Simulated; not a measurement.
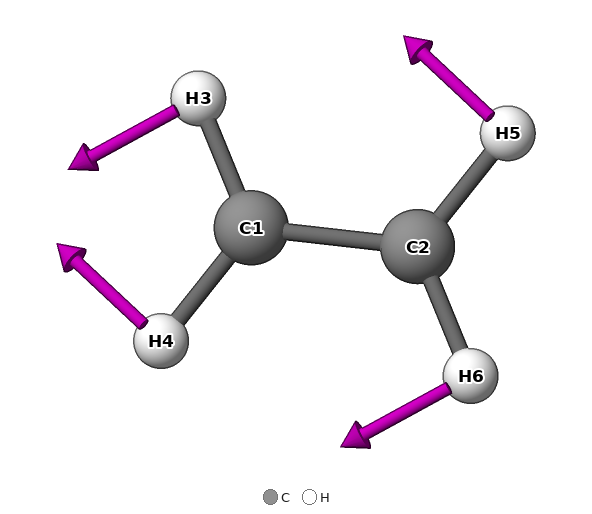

The arrows show one normal mode. Harmonic vibrations computed with RKS PBE0-D4/def2-TZVP at a stationary point of the same level.

**What kind of motion is it?**

Mostly H–C–H bending.

**At what wavenumber does it lie?**

1466 cm⁻¹; it is mode 7 of 12 counted from the lowest.

The PBE0-D4/def2-TZVP vibrational analysis behind this (6 atoms in its input) took 10 s (wall time) on 4 threads (processor not recorded). The program was a development build.
